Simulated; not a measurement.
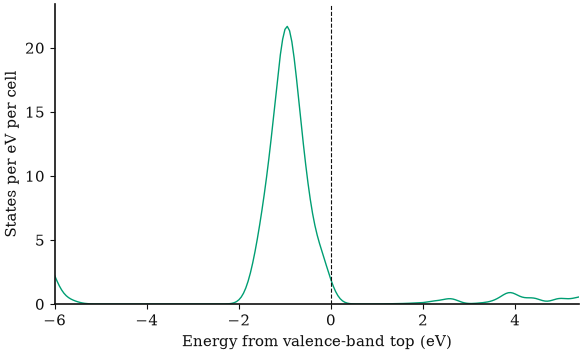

Density of states. Energies are counted from the top of the valence band. The curve is built from the levels of the k mesh with Gaussians 0.4 eV wide, which also blur the band edges.

The material is CuF, space group P6_3/mmc, 4 atoms in the cell, h-MgO (five-fold) type.

Computed with an electronic-structure code: DFT, PBE0, plane waves, PAW, no spin polarisation, 6×6×4 k mesh, 420 eV cutoff.

Is there a gap at the Fermi level, and how wide?

There is a gap; over the k points computed it is 1.39 eV (direct among those points).

Where is the tallest peak of the filled states in the window?

Within the window shown, the tallest peak of the filled states lies 0.9 eV under the valence-band top, at about 22 states per eV and cell.

The PBE0 single point behind this (4 atoms in its input) took 5.8 min on 2 threads (processor not recorded). The program was a development build.
